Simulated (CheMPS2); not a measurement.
**DMRG/STO-6G run of CHCl (SMILES [CH]Cl)**

What is the vertical electron affinity of CHCl at DMRG/STO-6G? 

Program for the calculation: CheMPS2 1.8.12.

4 further runs of the same task are left out: 2 that didn't finish, 2 set aside as unsound or not needed.

### Step 1. The structure to begin with

CHCl: 3 atoms, total charge 0, spin state triplet. As SMILES, `[CH]Cl`. Geometry: relaxed at GFN2-xTB.

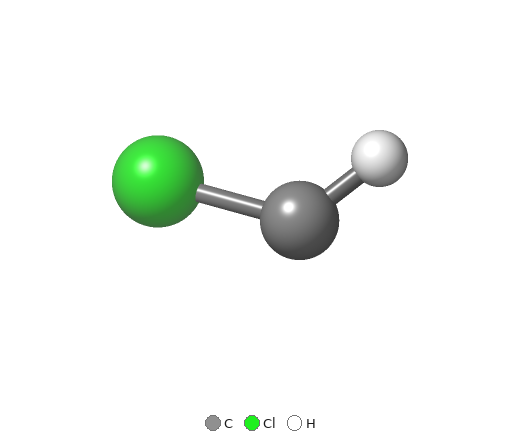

Viewed from a chosen angle; carbon grey, chlorine green, hydrogen white.

### Step 2. The energy at DMRG/STO-6G

integrals.py reads:

```python
from pyscf import ao2mo, cc, dft, gto, mcscf, mp, scf
from pyscf.tools import fcidump

geom = "mol.xyz"
mol = gto.M(
    atom=geom,
    basis="sto-6g",
    spin=2,
    verbose=3,
)
print("nao: %d" % (mol.nao))
mf = scf.ROHF(mol)
mf.conv_tol = 1e-10
mf.max_cycle = 200
mf.kernel()
if not mf.converged:
    mf = mf.newton().run(mf.mo_coeff, mf.mo_occ)
print("reference energy: %.10f" % (mf.e_tot))
# single-reference ladder for comparison
ref = scf.UHF(mol).run(mf.make_rdm1(), conv_tol=1e-10)
pt = mp.MP2(ref, frozen=6).run()
mycc = cc.CCSD(ref, frozen=6)
mycc.max_cycle = 150
mycc.kernel()
print(f"E(MP2): {pt.e_tot:.10f}")
if mycc.converged:
    print(f"CCSD total energy: {mycc.e_tot:.10f}")
    print("E(CCSD(T)): %.10f" % (mycc.e_tot + mycc.ccsd_t()))
# a few density functionals on the same geometry and basis
ks = dft.UKS(mol, xc="lda,vwn5").set(conv_tol=1e-9, verbose=3).run(mf.make_rdm1())
if ks.converged:
    print("E(SVWN5): %.8f" % (ks.e_tot))
ks = dft.UKS(mol, xc="camb3lyp").set(conv_tol=1e-9, verbose=3).run(mf.make_rdm1())
if ks.converged:
    print(f"E(CAM-B3LYP): {ks.e_tot:.8f}")
ks = dft.UKS(mol, xc="tpss").set(conv_tol=1e-9, verbose=3).run(mf.make_rdm1())
if ks.converged:
    print("E(TPSS): %.8f" % (ks.e_tot))
ks = dft.UKS(mol, xc="hse06").set(conv_tol=1e-9, verbose=3).run(mf.make_rdm1())
if ks.converged:
    print("E(HSE06): %.8f" % (ks.e_tot))
ks = dft.UKS(mol, xc="r2scan").set(conv_tol=1e-9, verbose=3).run(mf.make_rdm1())
if ks.converged:
    print("E(r2SCAN): %.8f" % (ks.e_tot))
# rotate to MP2 natural orbitals
occ_no, mo = mcscf.addons.make_natural_orbitals(mp.MP2(mf.to_uhf(), frozen=6).run())
mf.mo_coeff = mo
# write the integrals of the correlated orbitals
cas = mcscf.CASCI(mf, 9, 12)
h1, ecore = cas.get_h1eff()
fcidump.from_integrals("FCIDUMP", h1, cas.get_h2eff(), 9, 12, nuc=ecore, ms=2)
# exact diagonalisation in the same space
ci = mcscf.CASCI(mf, 9, (7, 5))
ci.fix_spin_(ss=2)
ci.fcisolver.conv_tol = 1e-10
ci.fcisolver.max_cycle = 200
ci.kernel()
print(f"FCI energy: {ci.e_tot:.10f}")
```

dmrg.input reads:

```
FCIDUMP = FCIDUMP
GROUP = 0
MULTIPLICITY = 3
NELECTRONS = 12
IRREP = 0
EXCITATION = 0
SWEEP_STATES = 25, 50, 100, 100
SWEEP_ENERGY_CONV = 1e-04, 1e-04, 1e-04, 1e-06
SWEEP_MAX_SWEEPS = 3, 3, 4, 6
SWEEP_NOISE_PREFAC = 0.05, 0.05, 0.005, 0.0
SWEEP_DVDSON_RTOL = 3e-04, 3e-04, 3e-04, 3e-05
NOCC = 0
NACT = 9
NVIR = 0
MOLCAS_FIEDLER = TRUE
PRINT_CORR = TRUE
TMP_FOLDER = .
```

On the command line:

```
$ python integrals.py && chemps2 --file=dmrg.input
```

Standard output:

```text
$ python integrals.py
nao: 15
converged SCF energy = -496.215614210921
reference energy: -496.2156142109
converged SCF energy = -496.219354083408  <S^2> = 2.0144149  2S+1 = 3.0095946
E(UMP2) = -496.249678370062  E_corr = -0.0303242866540563
E(SCS-UMP2) = -496.252365454519  E_corr = -0.033011371110602
E(UCCSD) = -496.2630361285988  E_corr = -0.04368204519073481
E(MP2): -496.2496783701
CCSD total energy: -496.2630361286
UCCSD(T) correction = -0.000639030537529935
E(CCSD(T)): -496.2636751591
converged SCF energy = -495.122645955771  <S^2> = 2.0034676  2S+1 = 3.0023108
E(SVWN5): -495.12264596
converged SCF energy = -497.018735030515  <S^2> = 2.0037082  2S+1 = 3.0024711
E(CAM-B3LYP): -497.01873503
converged SCF energy = -497.098203268366  <S^2> = 2.0042287  2S+1 = 3.0028178
E(TPSS): -497.09820327
converged SCF energy = -496.892351790218  <S^2> = 2.0044814  2S+1 = 3.0029861
E(HSE06): -496.89235179
converged SCF energy = -497.038731239893  <S^2> = 2.0057329  2S+1 = 3.0038195
E(r2SCAN): -497.03873124
E(UMP2) = -496.246380805807  E_corr = -0.0307665948862509
E(SCS-UMP2) = -496.248914477552  E_corr = -0.0333002666315668
CASCI E = -496.263900029090  E(CI) = -33.0955795713343  S^2 = 2.0000000
FCI energy: -496.2639000291

$ chemps2 --file=dmrg.input

Running chemps2 version 1.8.12 () with the following options:

   FCIDUMP            = FCIDUMP
   GROUP              = c1
   MULTIPLICITY       = 3
   NELECTRONS         = 12
   IRREP              = A
   EXCITATION         = 0
   SWEEP_STATES       = [ 25 ; 50 ; 100 ; 100 ]
   SWEEP_ENERGY_CONV  = [ 0.0001 ; 0.0001 ; 0.0001 ; 1e-06 ]
   SWEEP_MAX_SWEEPS   = [ 3 ; 3 ; 4 ; 6 ]
   SWEEP_NOISE_PREFAC = [ 0.05 ; 0.05 ; 0.005 ; 0 ]
   SWEEP_DVDSON_RTOL  = [ 0.0003 ; 0.0003 ; 0.0003 ; 3e-05 ]
   NOCC               = [ 0 ]
   NACT               = [ 9 ]
   NVIR               = [ 0 ]
   MOLCAS_2RDM        =
   MOLCAS_3RDM        =
   MOLCAS_F4RDM       =
   MOLCAS_FOCK        =
   MOLCAS_FIEDLER     = TRUE
   MOLCAS_MPS         = FALSE
   MOLCAS_STATE_AVG   = FALSE
   PRINT_CORR         = TRUE
   TMP_FOLDER         = .

CheMPS2::Hamiltonian : Reading FCIDUMP file FCIDUMP
CheMPS2::Hamiltonian : Finished reading FCIDUMP file FCIDUMP
   EdmistonRuedenberg::FiedlerGlobal : Cost function at start = 30.760757531843
   EdmistonRuedenberg::FiedlerGlobal : Cost function at end   = 21.3791417731482
   EdmistonRuedenberg::FiedlerGlobal : Reordering = [ 8, 3, 6, 5, 7, 4, 0, 2, 1 ].

   CheMPS2: a spin-adapted implementation of DMRG for ab initio quantum chemistry

   Stats: nIt(DAVIDSON) = 23
Energy at sites (7, 8) is -492.592786491626
   Stats: nIt(DAVIDSON) = 26
Energy at sites (6, 7) is -494.112610350619
   Stats: nIt(DAVIDSON) = 26
Energy at sites (5, 6) is -494.52926939957
   Stats: nIt(DAVIDSON) = 23
Energy at sites (4, 5) is -495.645954577904
   Stats: nIt(DAVIDSON) = 13
Energy at sites (3, 4) is -496.252151766483
   Stats: nIt(DAVIDSON) = 9
Energy at sites (2, 3) is -496.254249168296
   Stats: nIt(DAVIDSON) = 1
Energy at sites (1, 2) is -496.254248088127
******************************************************************
***  Information on left sweep 0 of instruction 0:
***     Elapsed wall time        = 0.465148 seconds
***     Minimum energy           = -496.254249168296
***     Maximum discarded weight = 0
******************************************************************
   Stats: nIt(DAVIDSON) = 1
Energy at sites (0, 1) is -496.254248088127
   Stats: nIt(DAVIDSON) = 1
Energy at sites (1, 2) is -496.254248088127
   Stats: nIt(DAVIDSON) = 3
Energy at sites (2, 3) is -496.254249221753
   Stats: nIt(DAVIDSON) = 4
Energy at sites (3, 4) is -496.254300445736
   Stats: nIt(DAVIDSON) = 7
Energy at sites (4, 5) is -496.261197189119
   Stats: nIt(DAVIDSON) = 5
Energy at sites (5, 6) is -496.26167448117
   Stats: nIt(DAVIDSON) = 1
Energy at sites (6, 7) is -496.261674405391
******************************************************************
***  Information on right sweep 0 of instruction 0:
***     Elapsed wall time        = 0.099469 seconds
***     Minimum energy           = -496.26167448117
***     Maximum discarded weight = 1.41348590828993e-05
***     Energy difference with respect to previous leftright sweep = 496.261674405391
******************************************************************
[... 7 site updates ...]
******************************************************************
***  Information on left sweep 1 of instruction 0:
***     Elapsed wall time        = 0.083258 seconds
***     Minimum energy           = -496.263674341752
***     Maximum discarded weight = 0.000209968607267359
******************************************************************
[... 7 site updates ...]
******************************************************************
***  Information on right sweep 1 of instruction 0:
***     Elapsed wall time        = 0.069491 seconds
***     Minimum energy           = -496.263770794627
***     Maximum discarded weight = 0.000206332598385171
***     Energy difference with respect to previous leftright sweep = 0.0017203594051125
******************************************************************
[... 7 site updates ...]
******************************************************************
***  Information on left sweep 2 of instruction 0:
***     Elapsed wall time        = 0.069988 seconds
***     Minimum energy           = -496.263773052552
***     Maximum discarded weight = 0.000206369991692345
******************************************************************
[... 7 site updates ...]
******************************************************************
***  Information on right sweep 2 of instruction 0:
***     Elapsed wall time        = 0.066967 seconds
***     Minimum energy           = -496.263775169998
***     Maximum discarded weight = 0.000210658502274222
***     Energy difference with respect to previous leftright sweep = 5.17691205459414e-08
******************************************************************
***  Information on completed instruction 0:
***     The reduced virtual dimension DSU(2)               = 25
***     The total number of reduced MPS variables          = 1110
***     Minimum energy encountered during all instructions = -496.263775169998
***     Minimum energy encountered during the last sweep   = -496.263775169998
***     Maximum discarded weight during the last sweep     = 0.000210658502274222
******************************************************************
[... 7 site updates ...]
******************************************************************
***  Information on left sweep 0 of instruction 1:
***     Elapsed wall time        = 0.080342 seconds
***     Minimum energy           = -496.263863101128
***     Maximum discarded weight = 2.25963116492694e-06
******************************************************************
[... 7 site updates ...]
******************************************************************
***  Information on right sweep 0 of instruction 1:
***     Elapsed wall time        = 0.076825 seconds
***     Minimum energy           = -496.263887285288
***     Maximum discarded weight = 5.35122433854931e-06
***     Energy difference with respect to previous leftright sweep = 0.000484596977003093
******************************************************************
[... 7 site updates ...]
******************************************************************
***  Information on left sweep 1 of instruction 1:
***     Elapsed wall time        = 0.0715180000000001 seconds
***     Minimum energy           = -496.263895675754
***     Maximum discarded weight = 5.83830701853086e-06
******************************************************************
[... 7 site updates ...]
******************************************************************
***  Information on right sweep 1 of instruction 1:
***     Elapsed wall time        = 0.072702 seconds
***     Minimum energy           = -496.263895676358
***     Maximum discarded weight = 5.83302098299969e-06
***     Energy difference with respect to previous leftright sweep = 2.63167066805181e-07
******************************************************************
***  Information on completed instruction 1:
***     The reduced virtual dimension DSU(2)               = 50
***     The total number of reduced MPS variables          = 2940
***     Minimum energy encountered during all instructions = -496.263895676358
***     Minimum energy encountered during the last sweep   = -496.263895676358
***     Maximum discarded weight during the last sweep     = 5.83302098299969e-06
******************************************************************
[... 7 site updates ...]
******************************************************************
***  Information on left sweep 0 of instruction 2:
***     Elapsed wall time        = 0.074461 seconds
***     Minimum energy           = -496.263899297597
***     Maximum discarded weight = 0
******************************************************************
[... 7 site updates ...]
******************************************************************
***  Information on right sweep 0 of instruction 2:
***     Elapsed wall time        = 0.060127 seconds
***     Minimum energy           = -496.263900007857
***     Maximum discarded weight = 0
***     Energy difference with respect to previous leftright sweep = 2.03311476525414e-05
******************************************************************
***  Information on completed instruction 2:
***     The reduced virtual dimension DSU(2)               = 100
***     The total number of reduced MPS variables          = 6272
***     Minimum energy encountered during all instructions = -496.263900007857
***     Minimum energy encountered during the last sweep   = -496.263900007857
***     Maximum discarded weight during the last sweep     = 0
******************************************************************
[... 7 site updates ...]
******************************************************************
***  Information on left sweep 0 of instruction 3:
***     Elapsed wall time        = 0.068037 seconds
***     Minimum energy           = -496.263900028821
***     Maximum discarded weight = 3.04774299100913e-19
******************************************************************
[... 7 site updates ...]
******************************************************************
***  Information on right sweep 0 of instruction 3:
***     Elapsed wall time        = 0.044521 seconds
***     Minimum energy           = -496.263900028821
***     Maximum discarded weight = 3.87546421260607e-44
***     Energy difference with respect to previous leftright sweep = 2.09640802495414e-08
******************************************************************
***  Information on completed instruction 3:
***     The reduced virtual dimension DSU(2)               = 100
***     The total number of reduced MPS variables          = 6302
***     Minimum energy encountered during all instructions = -496.263900028821
***     Minimum energy encountered during the last sweep   = -496.263900028821
***     Maximum discarded weight during the last sweep     = 3.87546421260607e-44
******************************************************************
********************************************
***  2-RDM and Correlations calculation  ***
********************************************
   N(N-1)                     = 132
   Double trace of DMRG 2-RDM = 132
   Econst + 0.5 * trace(2DM-A * Ham) = -496.263900028821
   NOON of irrep A = [ 1.99951199272718 , 1.995415667585 , 1.99514217640731 , 1.97787872888648 , 1.97293182040221 , 1.00398719975111 , 1.00275878569892 , 0.0314106758626605 , 0.0209629526791236 ].
   Single-orbital entropies (Hamiltonian index order is used!) = [ 0.00361232279436511 , 0.0349042986624136 , 0.0382163863822511 , 0.103015806036026 , 0.12294236016349 , 0.719974713188073 , 0.742143525375957 , 0.137206001890088 , 0.0937447031107032 ].
   Idistance(0) = 0.71129140383482
   Idistance(1) = 1.39576666643153
   Idistance(2) = 4.31263970939879
***************************************************
***  Timing information 2-RDM and Correlations  ***
***************************************************
***     Elapsed wall time        = 0.040512 seconds
***************************************************
--------------------------------------------------------
Spin correlation function = 4 * ( < S_i^z S_j^z > - < S_i^z > * < S_j^z > )
Hamiltonian index order is used!

   Columns 1 to 8

    0.000169   -0.000006   -0.000006   -0.000013   -0.000013    0.000001   -0.000021   -0.000057
   -0.000006    0.004655    0.000120   -0.000136   -0.000358    0.000000    0.001222    0.000460
   -0.000006    0.000120    0.005164   -0.000083   -0.000340    0.001337   -0.000565    0.000260
   -0.000013   -0.000136   -0.000083    0.011167   -0.003374   -0.002373    0.000971    0.000169
   -0.000013   -0.000358   -0.000340   -0.003374    0.014122   -0.002358   -0.001354   -0.004262
    0.000001    0.000000    0.001337   -0.002373   -0.002358    0.995345    0.326704   -0.001921
   -0.000021    0.001222   -0.000565    0.000971   -0.001354    0.326704    0.991362    0.000419
   -0.000057    0.000460    0.000260    0.000169   -0.004262   -0.001921    0.000419    0.015689
   -0.000014    0.000067   -0.000225    0.000920   -0.000866   -0.001713    0.000006   -0.002352

   Columns 9 to 9

   -0.000014
    0.000067
   -0.000225
    0.000920
   -0.000866
   -0.001713
    0.000006
   -0.002352
    0.008497

--------------------------------------------------------
Spin-flip correlation function = < S_i^+ S_j^- > + < S_i^- S_j^+ >
Hamiltonian index order is used!

   Columns 1 to 8

    0.000169   -0.000006   -0.000006   -0.000013   -0.000013    0.000001   -0.000021   -0.000057
   -0.000006    0.004655    0.000120   -0.000136   -0.000358    0.000000    0.001222    0.000460
   -0.000006    0.000120    0.005164   -0.000083   -0.000340    0.001337   -0.000565    0.000260
   -0.000013   -0.000136   -0.000083    0.011167   -0.003374   -0.002373    0.000971    0.000169
   -0.000013   -0.000358   -0.000340   -0.003374    0.014122   -0.002358   -0.001354   -0.004262
    0.000001    0.000000    0.001337   -0.002373   -0.002358    0.995345    0.326704   -0.001921
   -0.000021    0.001222   -0.000565    0.000971   -0.001354    0.326704    0.991362    0.000419
   -0.000057    0.000460    0.000260    0.000169   -0.004262   -0.001921    0.000419    0.015689
   -0.000014    0.000067   -0.000225    0.000920   -0.000866   -0.001713    0.000006   -0.002352

   Columns 9 to 9

   -0.000014
    0.000067
   -0.000225
    0.000920
   -0.000866
   -0.001713
    0.000006
   -0.002352
    0.008497

--------------------------------------------------------
Density correlation function = < n_i n_j > - < n_i > * < n_j >
Hamiltonian index order is used!

   Columns 1 to 8

    0.000947    0.000016    0.000018    0.000019    0.000025   -0.000016   -0.000053   -0.000891
    0.000016    0.005493    0.000425    0.000284    0.002830   -0.004467   -0.000241   -0.003958
    0.000018    0.000425    0.006117    0.000231    0.002796   -0.000427   -0.003952   -0.004269
    0.000019    0.000284    0.000231    0.032629    0.004101   -0.000287   -0.000523   -0.011982
    0.000025    0.002830    0.002796    0.004101    0.039272   -0.002842   -0.003781   -0.031380
   -0.000016   -0.004467   -0.000427   -0.000287   -0.002842    0.004635    0.000148    0.002968
   -0.000053   -0.000241   -0.003952   -0.000523   -0.003781    0.000148    0.008628    0.000272
   -0.000891   -0.003958   -0.004269   -0.011982   -0.031380    0.002968    0.000272    0.045972
   -0.000065   -0.000382   -0.000939   -0.024471   -0.011023    0.000288   -0.000497    0.003268

   Columns 9 to 9

   -0.000065
   -0.000382
   -0.000939
   -0.024471
   -0.011023
    0.000288
   -0.000497
    0.003268
    0.033820

--------------------------------------------------------
Singlet diradical correlation function = < d_i,up d_j,down > + < d_i,down d_j,up > - < d_i,up > * < d_j,down > - < d_i,down > * < d_j,up >
Hamiltonian index order is used!

   Columns 1 to 8

   -0.000000    0.000012    0.000013    0.000017    0.000023   -0.000009   -0.000008    0.000086
    0.000012   -0.000011    0.000153    0.000208    0.001560   -0.002317   -0.001014    0.001266
    0.000013    0.000153   -0.000013    0.000155    0.001537   -0.000881   -0.001698    0.001477
    0.000017    0.000208    0.000155   -0.000062    0.003675    0.001047   -0.001619    0.002070
    0.000023    0.001560    0.001537    0.003675   -0.000100   -0.000202   -0.001380    0.006159
   -0.000009   -0.002317   -0.000881    0.001047   -0.000202   -0.495356   -0.162949   -0.000535
   -0.000008   -0.001014   -0.001698   -0.001619   -0.001380   -0.162949   -0.491399   -0.002422
    0.000086    0.001266    0.001477    0.002070    0.006159   -0.000535   -0.002422   -0.000123
    0.000024    0.000140    0.000495    0.001928    0.001827    0.000683   -0.001305    0.002754

   Columns 9 to 9

    0.000024
    0.000140
    0.000495
    0.001928
    0.001827
    0.000683
   -0.001305
    0.002754
   -0.000036

--------------------------------------------------------
Two-orbital mutual information = 0.5 * ( s1(i) + s1(j) - s2(i,j) ) * ( 1 - delta(i,j) )
Hamiltonian index order is used!

   Columns 1 to 8

    0           0.000161    0.000139    0.000051    0.000432    0.000020    0.000104    0.001810
    0.000161    0           0.000600    0.000244    0.005096    0.016644    0.001444    0.006541
    0.000139    0.000600    0           0.000250    0.004896    0.000868    0.012499    0.006950
    0.000051    0.000244    0.000250    0           0.008561    0.000527    0.005092    0.013045
    0.000432    0.005096    0.004896    0.008561    0           0.005038    0.008041    0.045078
    0.000020    0.016644    0.000868    0.000527    0.005038    0           0.137283    0.005401
    0.000104    0.001444    0.012499    0.005092    0.008041    0.137283    0           0.009741
    0.001810    0.006541    0.006950    0.013045    0.045078    0.005401    0.009741    0
    0.000063    0.000296    0.001063    0.034528    0.011290    0.000548    0.005052    0.006251

   Columns 9 to 9

    0.000063
    0.000296
    0.001063
    0.034528
    0.011290
    0.000548
    0.005052
    0.006251
    0

--------------------------------------------------------
```

Wall time 6.6 s (1 thread of AMD EPYC 9R45 (Zen 5), shared host); peak memory 0.17 GiB.

(Continued in part 2 of 2.)
